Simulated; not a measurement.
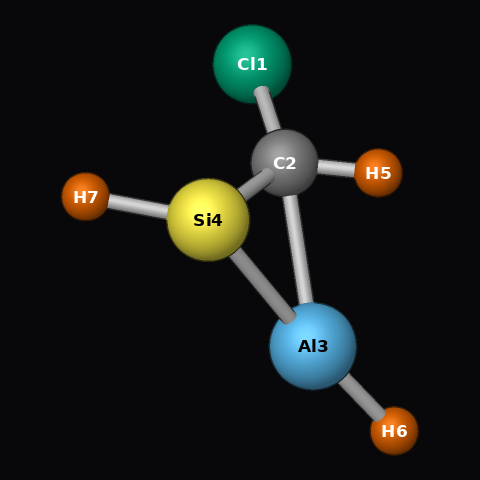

The questions are on Mulliken charges. Charge +1, singlet. The geometry was computed by an optimisation with PBE-D4/def2-SVP. No frequency run is at hand to confirm it as a minimum. Method: RKS PBE-D4/def2-SVP.

**Which atom carries the highest charge (most positive or least negative)?**

Al3 (0.70 e).

**And the lowest?**

C2 (−0.31 e).

Give the Mulliken charges atom by atom.

```tsv
atom	value (e)
Cl1	0.11
C2	−0.31
Al3	0.70
Si4	0.26
H5	0.16
H6	0.01
H7	0.07
```

Mulliken values depend strongly on the basis set and can even reverse the polarity of a bond.

Time and hardware: the run behind this (7 atoms in its input) needed 11 s (wall time) on 2 threads of Arm Neoverse V2. The host was shared, so the time is rough. The program was a development build.
